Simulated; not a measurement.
```sh
dft run in.yaml --threads 2 --pin off --events-out ev --progress --plain --max-ram 4352MiB
```

```yaml
crystal:
  periodic: [false, false, false]
  atoms:
    - {symbol: Cl, position_ang: [1.087887, -1.889918, -0.993187]}
    - {symbol: Si, position_ang: [-0.281601, -0.485771, -0.471192]}
    - {symbol: Cl, position_ang: [0.464841, 1.362935, -0.851583]}
    - {symbol: Cl, position_ang: [-1.980893, -0.764493, -1.545598]}
    - {symbol: H, position_ang: [-0.583631, -0.606002, 0.961512]}
basis:
  gaussian: {orbitals: def2-TZVPP}
correlation: {method: ccsd_t}
```

Describe the molecule in this file.

It has 5 atoms: 3 chlorine, 1 hydrogen and 1 silicon (Cl₃HSi). This geometry has C3v symmetry. Coordination: 1 Si tetrahedral.

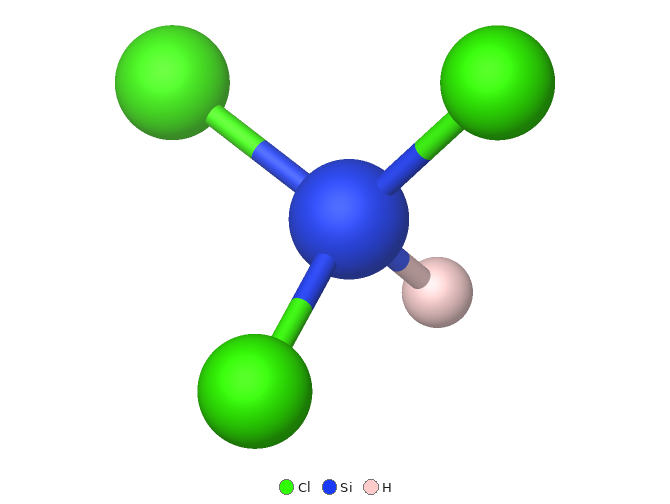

The CCSD(T)/def2-TZVPP run behind this (5 atoms in its input) took 37 s (wall time) on 2 threads of Arm Neoverse V2. The host was shared with other jobs. The program was a development build.
